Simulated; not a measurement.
## Run report: C2H3Ge, single-point calculation

- system: C2H3Ge, multiplicity 4
- method: B2PLYP/def2-SVPD, UKS

The run did not end well. The geometry is that of the parent species in another charge or spin state. The geometry comes from this level: PBE0-D4/def2-TZVP.

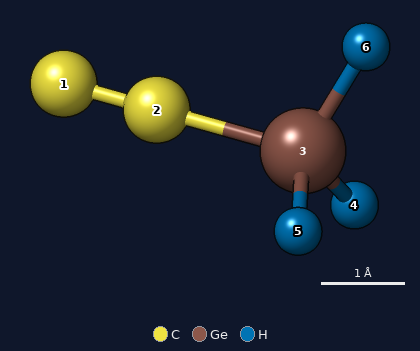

The structure as given in the input (ball-and-stick view, seen at a tilt; atoms are numbered from 1 in the order of the input). Sticks mark near contacts.

**Outcome**

- outcome: stopped at the time limit
- hardware: 1 thread of Arm Neoverse V1, 24 GiB of memory available, shared host
- wall time: 4.5 min
- peak memory: 0.58 GiB

**Diagnosis**

The run was cut off by its time limit, so the output is incomplete.

**Input file**
```yaml
crystal:
  periodic: [false, false, false]
  atoms:
    - {symbol: C, position_ang: [1.063000, -1.993700, 1.127200]}
    - {symbol: C, position_ang: [0.554800, -1.039400, 0.581600]}
    - {symbol: Ge, position_ang: [-0.244200, 0.461100, -0.277700]}
    - {symbol: H, position_ang: [-1.482100, -0.028100, -1.035900]}
    - {symbol: H, position_ang: [0.783700, 1.059700, -1.242900]}
    - {symbol: H, position_ang: [-0.633000, 1.476400, 0.801400]}
basis:
  gaussian: {orbitals: def2-SVPD}
magnetization: {spin_polarized: true, initial_magnetization: 3}
hamiltonian: {xc: {name: B2PLYP}}
correlation: {frozen_orbitals: {C: 1, Ge: 9, H: 0}}
accuracy: high
output: {orbitals: {seedname: orbitals}}
```

Command:
```bash
dft run run.yaml --threads 1 --pin off --max-ram 3480MiB --events-out events.jsonl --progress --plain --runs-dir runs
```

**Output**
```
Functional definition: B2PLYP
  name "B2PLYP"
  parameter a = 0.53
  parameter c = 0.27
  exchange = (1 - a)*b88_x + a*exact_x
  correlation = (1 - c)*lyp_c + c*(mp2_os + mp2_ss)
2013 factors; integrals over basis functions are off by at most 4.5e-9 eV
mean field evaluation 1: about -58600.4610 eV, gradient 2.4e1 eV
mean field evaluation 2: about -58600.5442 eV, gradient 2.4e1 eV
mean field evaluation 4: about -58604.7663 eV, gradient 2.9e0 eV
mean field evaluation 8: about -58605.4175 eV, gradient 9.6e-1 eV
mean field evaluation 16: about -58605.5830 eV, gradient 3.7e-3 eV
mean field evaluation 32: about -58605.5830 eV, gradient 1.7e-2 eV
mean field evaluation 64: about -58605.5830 eV, gradient 1.2e-4 eV
```
